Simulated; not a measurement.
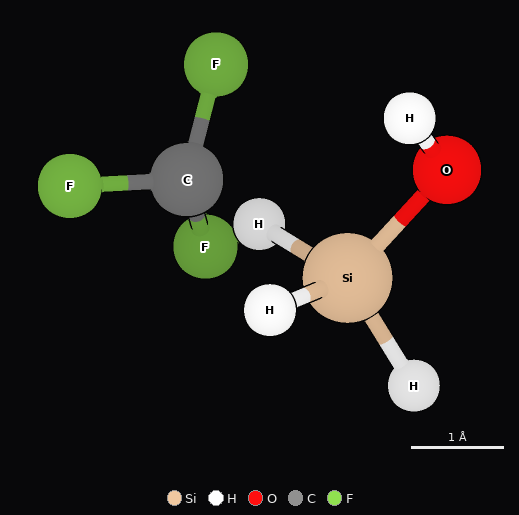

*The starting structure (ball-and-stick view, seen at a tilt).*

Bond lengths as drawn: C–F 1.33 Å, H–O 1.01 Å, H–Si 1.46 to 1.71 Å and O–Si 1.68 Å.

# Geometry relaxation, with input and output: CH4F3OSi

The run: geometry relaxation of CH4F3OSi, multiplicity 2. Method and program: UKS PBE/def2-SVP.

The input holds or restrains some coordinates. It belongs to a series of runs on one base structure; here: pulled along the bonds that form and break, towards end B.

**Log**
```
The last accepted step is kept in [file] (removed where the run ends without a failure and the disk answers)
Engine: dft, x86_64-unknown-linux-gnu
Functional definition: PBE
  parameter kappa = 0.804
  parameter beta = 0.06672455060314922
  exchange = pbe_x(kappa = kappa, mu = beta*pi^2/3)
  correlation = pbe_c(beta = beta)
1173 factors; their error is unknown
mean field evaluation 1: about -19143.6214 eV, gradient 4.2e1 eV
mean field evaluation 2: about -19100.9960 eV, gradient 1.0e2 eV
mean field evaluation 4: about -19149.5162 eV, gradient 6.6e0 eV
mean field evaluation 8: about -19149.6472 eV, gradient 2.0e-1 eV
mean field evaluation 16: about -19149.5651 eV, gradient 2.3e-4 eV
mean field -19149.56507744 eV, -703.7335365545 hartree, gradient 3.9e-5 eV, S^2 0.752737; 0 other end points of the search recorded, 0 dependent functions left out
the calculation of the forces begins
reference -19149.56510524 eV, -703.7335375762 hartree; 30, 29 occupied and 78, 79 virtual orbitals, 1173 factors
relax step   1: F+E_penalty+E_count = -19149.56507744 eV  Δ(F+E_penalty+E_count) = +0.000e0 eV  max|allowed force component| = 1.504e0 eV/Å  E_restraint = 14.88750000 eV  max|allowed force component, restraints' pulls added| = 3.872e1 eV/Å  Δτ_max = 0.0000 Å  (31 SCF iters, accepted)
  distance H 1 - C 6 = 1.4100 Å
  distance Si 0 - H 1 = 1.7100 Å
these checks for a lower state are left out or cut short: starts, cluster_reference, orbital_swaps, neighbouring_geometries, increment
1173 factors; their error is unknown
mean field -19149.82540956 eV, -703.7431035833 hartree, gradient 1.5e-5 eV, S^2 0.751913; 0 other end points of the search recorded, 0 dependent functions left out
the calculation of the forces begins
reference -19149.82543710 eV, -703.7431045955 hartree; 30, 29 occupied and 78, 79 virtual orbitals, 1173 factors
relax step   2: F+E_penalty+E_count = -19149.82540956 eV  Δ(F+E_penalty+E_count) = -2.603e-1 eV  max|allowed force component| = 1.373e0 eV/Å  E_restraint = 5.53945765 eV  max|allowed force component, restraints' pulls added| = 2.221e1 eV/Å  Δτ_max = 0.1949 Å  (37 SCF iters, accepted)
  distance H 1 - C 6 = 1.2101 Å
  distance Si 0 - H 1 = 2.0606 Å
these checks for a lower state are left out or cut short: starts, cluster_reference, orbital_swaps, neighbouring_geometries, increment
1173 factors; their error is unknown
mean field evaluation 32: about -19149.6556 eV, gradient 4.4e-5 eV
mean field -19149.65564517 eV, -703.7368648572 hartree, gradient 1.1e-5 eV, S^2 0.752312; 0 other end points of the search recorded, 0 dependent functions left out
the calculation of the forces begins
reference -19149.65567287 eV, -703.7368658753 hartree; 30, 29 occupied and 78, 79 virtual orbitals, 1173 factors
relax step   3: F+E_penalty+E_count = -19149.65564517 eV  Δ(F+E_penalty+E_count) = +1.698e-1 eV  max|allowed force component| = 3.335e0 eV/Å  E_restraint = 0.85002735 eV  max|allowed force component, restraints' pulls added| = 5.305e0 eV/Å  Δτ_max = 0.1949 Å  (35 SCF iters, accepted)
  distance H 1 - C 6 = 1.0337 Å
  distance Si 0 - H 1 = 2.4345 Å
these checks for a lower state are left out or cut short: starts, cluster_reference, orbital_swaps, neighbouring_geometries, increment
1173 factors; their error is unknown
mean field -19150.03042478 eV, -703.7506377540 hartree, gradient 1.3e-5 eV, S^2 0.751809; 0 other end points of the search recorded, 0 dependent functions left out
the calculation of the forces begins
reference -19150.03045318 eV, -703.7506387974 hartree; 30, 29 occupied and 78, 79 virtual orbitals, 1173 factors
relax step   4: F+E_penalty+E_count = -19150.03042478 eV  Δ(F+E_penalty+E_count) = -3.748e-1 eV  max|allowed force component| = 1.435e0 eV/Å  E_restraint = 0.01777000 eV  max|allowed force component, restraints' pulls added| = 9.607e-1 eV/Å  Δτ_max = 0.1985 Å  (32 SCF iters, accepted)
  distance H 1 - C 6 = 1.1152 Å
  distance Si 0 - H 1 = 2.6260 Å
these checks for a lower state are left out or cut short: starts, cluster_reference, orbital_swaps, neighbouring_geometries, increment
1173 factors; their error is unknown
mean field -19150.26569431 eV, -703.7592837495 hartree, gradient 1.2e-5 eV, S^2 0.751307; 0 other end points of the search recorded, 0 dependent functions left out
the calculation of the forces begins
reference -19150.26572342 eV, -703.7592848193 hartree; 30, 29 occupied and 78, 79 virtual orbitals, 1173 factors
relax step   5: F+E_penalty+E_count = -19150.26569431 eV  Δ(F+E_penalty+E_count) = -2.353e-1 eV  max|allowed force component| = 8.048e-1 eV/Å  E_restraint = 0.00297665 eV  max|allowed force component, restraints' pulls added| = 8.048e-1 eV/Å  Δτ_max = 0.1947 Å  (37 SCF iters, accepted)
  distance H 1 - C 6 = 1.1152 Å
  distance Si 0 - H 1 = 2.6469 Å
these checks for a lower state are left out or cut short: starts, cluster_reference, orbital_swaps, neighbouring_geometries, increment
1173 factors; their error is unknown
mean field -19150.29112299 eV, -703.7602182364 hartree, gradient 2.1e-5 eV, S^2 0.751298; 0 other end points of the search recorded, 0 dependent functions left out
the calculation of the forces begins
reference -19150.29115244 eV, -703.7602193188 hartree; 30, 29 occupied and 78, 79 virtual orbitals, 1173 factors
relax step   6: F+E_penalty+E_count = -19150.29112299 eV  Δ(F+E_penalty+E_count) = -2.543e-2 eV  max|allowed force component| = 4.386e-1 eV/Å  E_restraint = 0.00125026 eV  max|allowed force component, restraints' pulls added| = 4.386e-1 eV/Å  Δτ_max = 0.1315 Å  (30 SCF iters, accepted)
  distance H 1 - C 6 = 1.1178 Å
  distance Si 0 - H 1 = 2.6648 Å
these checks for a lower state are left out or cut short: starts, cluster_reference, orbital_swaps, neighbouring_geometries, increment
1173 factors; their error is unknown
mean field evaluation 64: about -19150.3007 eV, gradient 1.6e-5 eV
mean field -19150.30068642 eV, -703.7605696859 hartree, gradient 1.6e-5 eV, S^2 0.751288; 0 other end points of the search recorded, 0 dependent functions left out
the calculation of the forces begins
reference -19150.30071592 eV, -703.7605707699 hartree; 30, 29 occupied and 78, 79 virtual orbitals, 1173 factors
relax step   7: F+E_penalty+E_count = -19150.30068642 eV  Δ(F+E_penalty+E_count) = -9.563e-3 eV  max|allowed force component| = 2.004e-1 eV/Å  E_restraint = 0.00222480 eV  max|allowed force component, restraints' pulls added| = 1.481e-1 eV/Å  Δτ_max = 0.0664 Å  (33 SCF iters, accepted)
  distance H 1 - C 6 = 1.1178 Å
  distance Si 0 - H 1 = 2.6694 Å
```

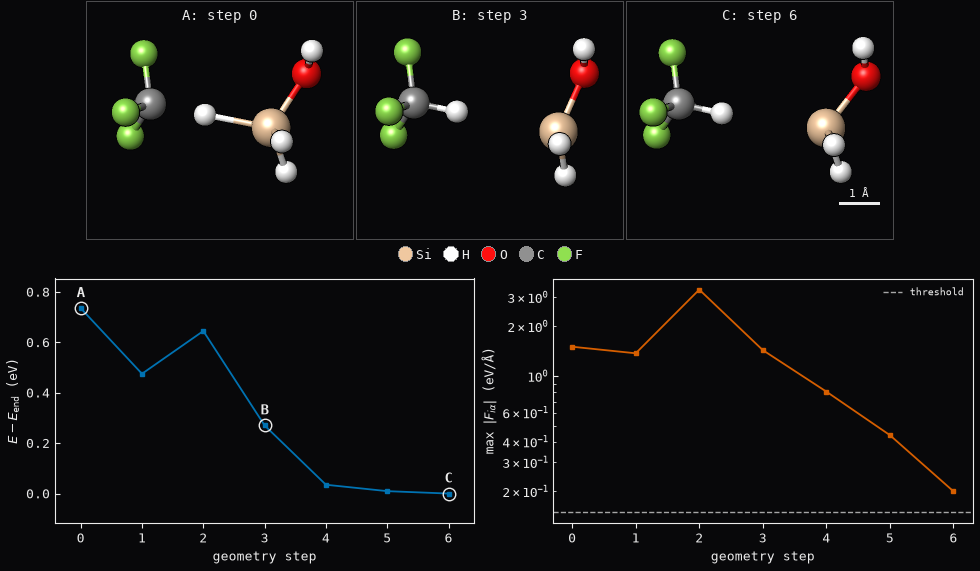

*Frames of the restrained relaxation (ball-and-stick view, seen on its broad side) above the curves, on which the letters mark them (the first geometry is step 0 here and step 1 in the log).*

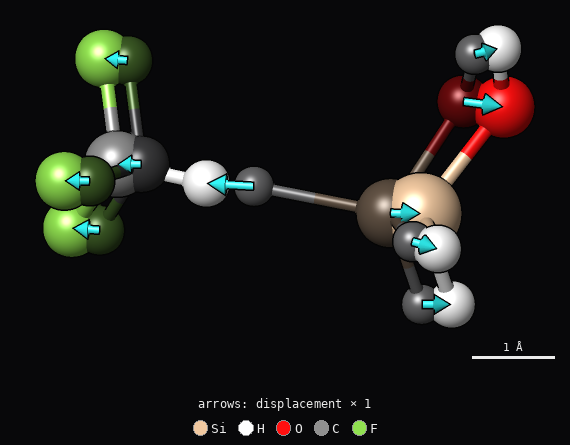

*Start (faint) and end (solid) with the displacements as teal arrows, at true length (ball-and-stick view, seen on its broad side). The two geometries are laid on each other by the best rigid fit.*

The atom that moves furthest after the best rigid fit is H2 (0.59 Å). Largest moves by element: H 0.59 Å, O 0.50 Å, Si 0.38 Å, F 0.34 Å, C 0.29 Å. Among the contacts that change: Si1–H2 1.710 → 2.669 Å, H2–C7 1.410 → 1.118 Å, Si1–H6 1.459 → 1.517 Å, Si1–H5 1.459 → 1.503 Å. Among the angles that change: O3–Si1–H5 109.5° → 105.7°. The energy falls by 0.736 eV in 6 geometry steps. Largest force component: 1.5 eV/Å at the start, 0.2 eV/Å at the end. (Atoms are counted from 1 in the order of the input.)

```
1173 factors; their error is unknown
mean field -19150.30068642 eV, -703.7605696859 hartree, gradient 1.6e-5 eV, S^2 0.751288; 1 other end points of the search recorded, 0 dependent functions left out
the calculation of the forces begins
reference -19150.30071592 eV, -703.7605707699 hartree; 30, 29 occupied and 78, 79 virtual orbitals, 1173 factors
Total energy: -19150.30071592 eV, -703.7605707699 hartree
Atom 0 at     0.051228    -0.048261    -0.372266 Å, force     0.085393     0.043673    -0.163867 eV/Å
Atom 1 at    -0.067136     0.036178     2.293158 Å, force     0.009374     0.002100    -0.063241 eV/Å
Atom 2 at     1.597229    -0.036644    -1.064088 Å, force    -0.148133    -0.129659     0.114905 eV/Å
Atom 3 at     2.042161    -0.895443    -0.935756 Å, force     0.121783     0.051683    -0.072273 eV/Å
Atom 4 at    -0.612275     1.216665    -0.839047 Å, force    -0.026879     0.046081    -0.000345 eV/Å
Atom 5 at    -0.744278    -1.261818    -0.813171 Å, force    -0.021380    -0.021560    -0.000837 eV/Å
Atom 6 at    -0.046080     0.016393     3.410544 Å, force    -0.027970     0.008729     0.200410 eV/Å
Atom 7 at    -0.728945    -1.048482     3.871967 Å, force    -0.004361     0.000849    -0.005884 eV/Å
Atom 8 at     1.222200    -0.065019     3.853260 Å, force     0.010692     0.001898    -0.013692 eV/Å
Atom 9 at    -0.604702     1.134232     3.909501 Å, force     0.001481    -0.003793     0.004822 eV/Å
Dipole moment:     0.066223    -0.268894    -0.312350 e Å
```

**Trajectory as extended XYZ (Å, eV, eV/Å), 7 frames, from step=1 to step=7**
```
10
Properties=species:S:1:pos:R:3:forces:R:3 step=1 energy=-19149.56508
Si    0.0000    0.0000    0.0000    0.5287   0.0382   0.0148
H     0.0000    0.0000    1.7100   -0.1093   0.0161   1.2215
O     1.5842    0.0000   -0.5594    0.7305  -1.4844  -0.3736
H     1.9006   -0.9521   -0.6761   -0.3210   1.5045   0.1567
H    -0.6877    1.1914   -0.4862   -0.3230   0.7582  -0.2897
H    -0.6877   -1.1914   -0.4862   -0.5332  -0.8331  -0.3064
C     0.0000    0.0000    3.1200    0.0491   0.0481  -0.8479
F    -0.6774   -1.0550    3.5640   -0.3020  -0.4696   0.1481
F     1.2523   -0.0592    3.5640    0.5256  -0.0353   0.1406
F    -0.5749    1.1141    3.5640   -0.2453   0.4573   0.1360
10
Properties=species:S:1:pos:R:3:forces:R:3 step=2 energy=-19149.82541
Si   -0.0042    0.0005   -0.1557    0.3456   0.0401   1.2626
H    -0.0017    0.0002    1.9049   -0.0679   0.0195   1.2219
O     1.6049   -0.0063   -0.5718    0.8144  -0.8236  -0.6194
H     1.9023   -0.9462   -0.6763    0.0308   0.7884   0.0421
H    -0.6950    1.2088   -0.4975   -0.4811   1.1262  -0.6515
H    -0.6974   -1.2091   -0.4975   -0.6690  -1.1488  -0.6513
C     0.0003    0.0002    3.1150    0.0381   0.0321  -1.3728
F    -0.6788   -1.0573    3.5643   -0.2525  -0.3968   0.2597
F     1.2551   -0.0594    3.5643    0.4501  -0.0305   0.2548
F    -0.5761    1.1164    3.5643   -0.2084   0.3933   0.2540
10
Properties=species:S:1:pos:R:3:forces:R:3 step=3 energy=-19149.65564
Si   -0.0078    0.0013   -0.3347   -0.2437   0.0136   1.4596
H    -0.0007    0.0007    2.0998   -0.0496   0.0148  -3.3352
O     1.6278   -0.0133   -0.5944    0.7143  -0.1243  -0.5985
H     1.9128   -0.9418   -0.6779    0.3254   0.0638  -0.0401
H    -0.7081    1.2437   -0.5247   -0.3010   0.9317  -0.6337
H    -0.7155   -1.2427   -0.5240   -0.4751  -0.8981  -0.6151
C     0.0007    0.0005    3.1335    0.0230   0.0150   2.6555
F    -0.6828   -1.0635    3.5786   -0.1480  -0.2367   0.3658
F     1.2624   -0.0600    3.5791    0.2796  -0.0198   0.3715
F    -0.5794    1.1228    3.5788   -0.1249   0.2401   0.3703
10
Properties=species:S:1:pos:R:3:forces:R:3 step=4 energy=-19150.03043
Si   -0.0163   -0.0043   -0.4516   -0.2906  -0.0022   1.4349
H    -0.0076    0.0048    2.1744   -0.0231   0.0074  -0.2168
O     1.6299   -0.0147   -0.7548    0.2948  -0.4229  -0.5023
H     1.9563   -0.9411   -0.7140    0.0967   0.4143  -0.0376
H    -0.7039    1.2804   -0.7197    0.0479   0.1680  -0.5323
H    -0.7398   -1.2797   -0.7018   -0.1231  -0.1669  -0.5296
C    -0.0025    0.0020    3.2896   -0.0186   0.0081  -0.6328
F    -0.6886   -1.0663    3.7294   -0.0074  -0.0236   0.3370
F     1.2647   -0.0612    3.7285    0.0286  -0.0039   0.3326
F    -0.5829    1.1279    3.7341   -0.0050   0.0218   0.3469
10
Properties=species:S:1:pos:R:3:forces:R:3 step=5 energy=-19150.26569
Si   -0.0051   -0.0151   -0.3868    0.1312   0.0682  -0.1336
H    -0.0198    0.0109    2.2599   -0.0017   0.0027  -0.1627
O     1.6039   -0.0260   -0.9475   -0.1130  -0.8048   0.2947
H     1.9916   -0.9193   -0.7463   -0.1303   0.7819  -0.2575
H    -0.6727    1.2509   -0.8846    0.1371  -0.1446  -0.0266
H    -0.7503   -1.2577   -0.8515   -0.0024   0.0886  -0.0189
C    -0.0108    0.0037    3.3750   -0.0426   0.0076  -0.0532
F    -0.6952   -1.0625    3.8289    0.0156   0.0144   0.1176
F     1.2542   -0.0632    3.8261   -0.0079   0.0000   0.1067
F    -0.5863    1.1260    3.8409    0.0141  -0.0140   0.1335
10
Properties=species:S:1:pos:R:3:forces:R:3 step=6 energy=-19150.29112
Si    0.0343   -0.0359   -0.3732    0.1134   0.0626  -0.2645
H    -0.0520    0.0262    2.2895    0.0174  -0.0020  -0.0694
O     1.5980   -0.0311   -1.0358   -0.0932  -0.4386   0.2402
H     2.0201   -0.9044   -0.8738    0.0243   0.3557  -0.1534
H    -0.6305    1.2183   -0.8711    0.0006   0.0476   0.0209
H    -0.7438   -1.2511   -0.8402   -0.0304  -0.0374   0.0314
C    -0.0338    0.0116    3.4070   -0.0447   0.0099   0.0806
F    -0.7169   -1.0537    3.8666    0.0089   0.0104   0.0377
F     1.2334   -0.0635    3.8530   -0.0061   0.0016   0.0211
F    -0.5993    1.1314    3.8922    0.0098  -0.0098   0.0553
10
Properties=species:S:1:pos:R:3:forces:R:3 step=7 energy=-19150.30069
Si    0.0512   -0.0483   -0.3723    0.0854   0.0437  -0.1639
H    -0.0671    0.0362    2.2932    0.0094   0.0021  -0.0632
O     1.5972   -0.0366   -1.0641   -0.1481  -0.1297   0.1149
H     2.0422   -0.8954   -0.9358    0.1218   0.0517  -0.0723
H    -0.6123    1.2167   -0.8390   -0.0269   0.0461  -0.0003
H    -0.7443   -1.2618   -0.8132   -0.0214  -0.0216  -0.0008
C    -0.0461    0.0164    3.4105   -0.0280   0.0087   0.2004
F    -0.7289   -1.0485    3.8720   -0.0044   0.0008  -0.0059
F     1.2222   -0.0650    3.8533    0.0107   0.0019  -0.0137
F    -0.6047    1.1342    3.9095    0.0015  -0.0038   0.0048
```

This output came from the following input.

**Input file**
```yaml
crystal:
  periodic: [false, false, false]
  atoms:
    - { symbol: Si, position_ang: [0.0, 0.0, 0.0] }
    - { symbol: H, position_ang: [0.0, 0.0, 1.71] }
    - { symbol: O, position_ang: [1.5842, 0.0, -0.5594] }
    - { symbol: H, position_ang: [1.9006, -0.9521, -0.6761] }
    - { symbol: H, position_ang: [-0.6877, 1.1914, -0.4862] }
    - { symbol: H, position_ang: [-0.6877, -1.1914, -0.4862] }
    - { symbol: C, position_ang: [0.0, 0.0, 3.12] }
    - { symbol: F, position_ang: [-0.6774, -1.055, 3.564] }
    - { symbol: F, position_ang: [1.2523, -0.0592, 3.564] }
    - { symbol: F, position_ang: [-0.5749, 1.1141, 3.564] }
magnetization:
  spin_polarized: true
  initial_magnetization: 1
basis:
  gaussian: { orbitals: def2-SVP }
hamiltonian:
  xc: pbe
relax:
  f_tol: 0.15
  max_steps: 25
  restrain:
    - { distance: [1, 6], at: 1.11, k: 30.0 }
    - { distance: [0, 1], at: 2.66, k: 30.0 }
```

Launch command:
```bash
dft run input.yaml --threads 4 --pin off --max-ram 5120MiB --backend cpu --events-out ev --progress --plain --runs-dir out
```

**Results in brief**

- outcome: converged under the restraints of the input
- total energy: −19150.3007 eV
- mean-field energy: −19150.3007 eV
- ⟨S²⟩: 0.751
- largest force (length of the vector) at the end, held atoms and coordinates included: 0.228 eV/Å
- hardware: 4 threads of Intel Xeon @ 2.50GHz (Skylake/Cascade Lake), 12 GiB of memory available, shared host
- wall time: 14 s (CPU time 49 s)
- peak memory: 0.21 GiB
